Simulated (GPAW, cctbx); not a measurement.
# How the k-point mesh changes the density of HCl

HCl, cubic, space group Fm3̄m (No. 225), a = 4.527 Å. Three structure factors of the conventional cell, by PBE in GPAW, with meshes from 3 × 3 × 3 to 7 × 7 × 7 at a cutoff of 550 eV. The cell and the atoms were relaxed with PBE first.

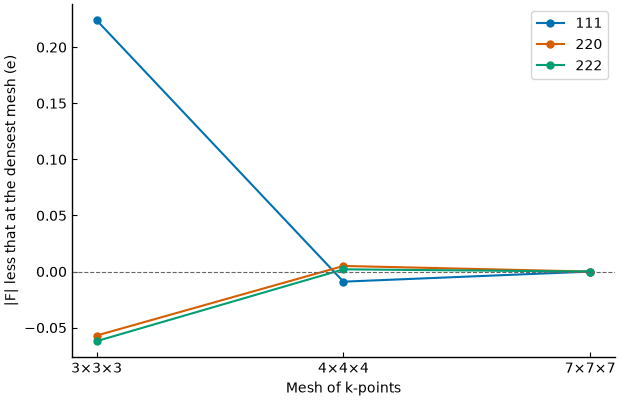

At 3 × 3 × 3 the worst of the three is off by 0.224 e from the last run. From 4 × 4 × 4 on, all three stay within 0.01 e of it. Bonding changes these structure factors by 0.53, 0.36 and 0.31 e, against which the error of the coarsest run isn't small.

Values given without a source come from calculations.

What the underlying runs cost (HCl), on shared hosts:

| program | run | level | atoms | k-mesh | cutoff | hardware | runs | wall time |
| --- | --- | --- | --- | --- | --- | --- | --- | --- |
| GPAW | SCF and density | PBE | 2 | 7×7×7 | 550 eV | 4 MPI ranks of Arm Neoverse V1 | 1 | 3.8 s |
| cctbx | structure factors | – | – | – | – | 1 thread of Arm Neoverse V1 | 2 | 0.26 to 0.27 s each |
| GPAW | SCF and density | PBE | 2 | 4×4×4 | 550 eV | 4 MPI ranks of Arm Neoverse V1 | 1 | 3.6 s |
| GPAW | SCF and density | PBE | 2 | 3×3×3 | 550 eV | 4 MPI ranks of Arm Neoverse V1 | 1 | 3.5 s |

Each time is that of one step. Some steps read the files of earlier runs, which need not all be listed here.
